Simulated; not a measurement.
```
Sn P I
1.0
     3.96869    0.00000    0.00000
    -1.98435    3.43699    0.00000
     0.00000    0.00000   36.90882
Sn P I
2 1 1
Direct
  0.00000 0.00000 0.23602
  0.00000 0.00000 0.32293
  0.66667 0.33333 0.35396
  0.66667 0.33333 0.17616
```

A structure generated by program, which may or may not match a known phase.

Theory: DFT PBE, scalar-relativistic, plane waves, PAW.

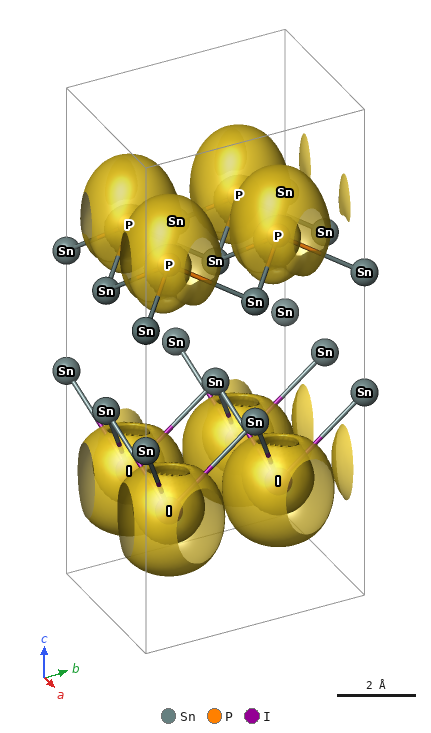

Sn2PI. Isosurface of the ELF at 0.65 (yellow), seen slightly off an axis. Only the valence region is drawn (cores and ρ < 0.01 e/Å³ removed). Sticks mark near contacts.

Identify the bonds, lone pairs and shells in this picture.

Answer. The ELF exceeds this value in one region on P in which the atom's valence shell and bonds are merged and one region wrapped around I (its valence shell), counted in one cell of 4 atoms. Counts are for one cell; the picture repeats the cell along the surface.

Values along some short contacts:
Sn–P (2.56 Å): the ELF peaks at about 0.90 in the valence shell of P, 0.8 Å from its nucleus, and is about 0.65 at the midpoint. Sn–I (3.18 Å): the ELF is about 0.45 at the midpoint and 0.30 at its lowest between the atoms.

The PBE cell relaxation behind this (4 atoms in its input) took 2.3 min (wall time) on one thread of Arm Neoverse N1, with a peak memory of 0.69 GiB. Command: `dft run input.yaml --threads 1 --pin off --max-ram 2560MiB --backend cpu --events-out ev --progress --plain --runs-dir out`. The host was shared, and the program was a development build.
